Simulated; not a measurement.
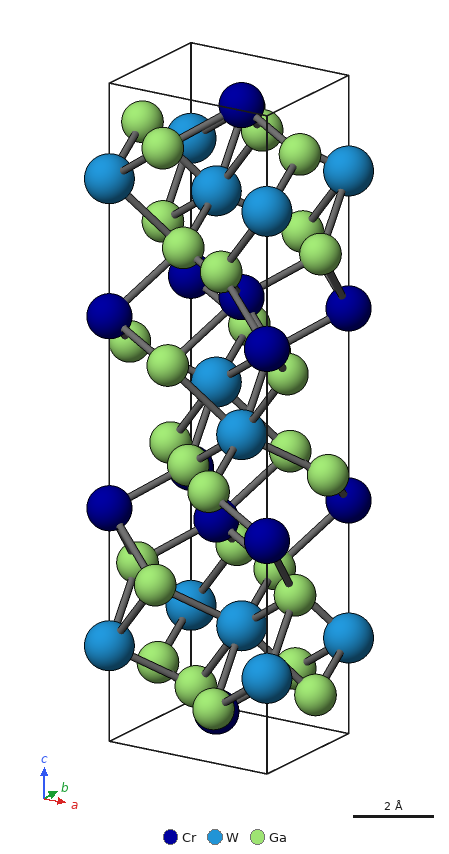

This ball-and-stick model is shown slightly off an axis. Thin lines show the conventional unit cell, with boundary atoms drawn in all their periodic places. Cell: a = 6.13 Å, b = 6.13 Å, c = 16.86 Å, α = 90.00°, β = 90.00°, γ = 120.00°.

Where the cell comes from: a generated cell, made by putting these elements into a known structure type (the compound may or may not exist in this form). No relaxation was applied. A calculation with the program used it as input.

**Caption:**

Formula: CrGa3W. The atoms follow space group R-3 (No. 148); the Bravais lattice is rhombohedral (trigonal R). Counting shared atoms by their share gives 6 Cr, 18 Ga, 6 W, or 30 atoms. Counting atoms within bonding range gives coordination numbers of Cr 6, Ga 4 and W 6.

Computed with an electronic-structure code, DFT, PAW plane waves, PBE, spin-orbit. Settings: wavefunction cutoff 420 eV, k-points about 0.37 Å⁻¹ apart, Fermi-Dirac smearing of 0.1 eV, no moments seeded, so the run stays non-magnetic, spinor wavefunctions.

**Does it come out as a metal, or with a gap?**

A metal: bands cross the Fermi level.

**What charge does Bader's analysis assign to each element?**

Cr +0.27 e; Ga -0.12 e; W +0.09 e.

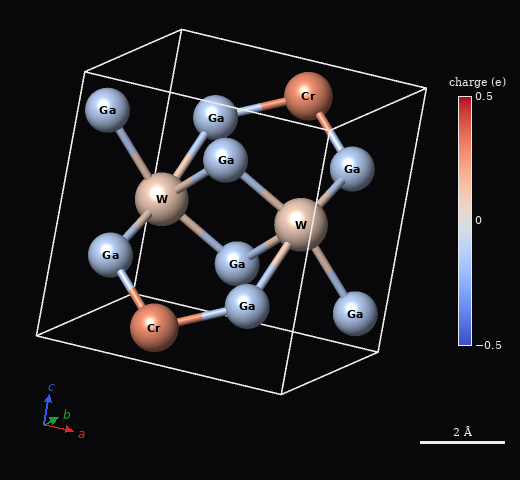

The atoms coloured by those charges. The run's cell of 10 atoms is drawn, so axes and origin can differ from the first picture.

**Can this geometry be taken as optimised?**

No. The largest force is 2.02 eV/Å, on Cr. The pressure is 8.2 GPa, so the cell would expand.

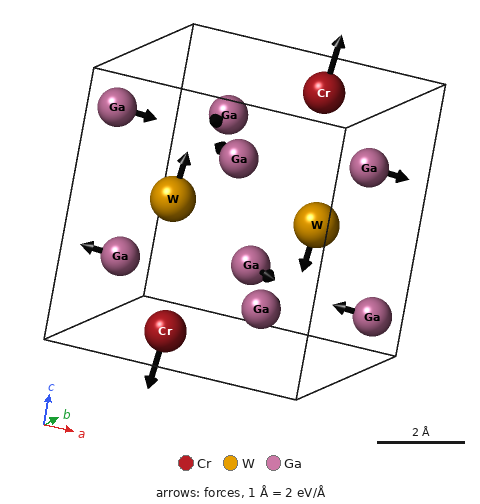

The forces as arrows. The run's cell of 10 atoms is drawn, so axes and origin can differ from the first picture.

The run behind this (10 atoms in its input) took 59 s (wall time) on 4 threads (processor not recorded). The program was a development build.
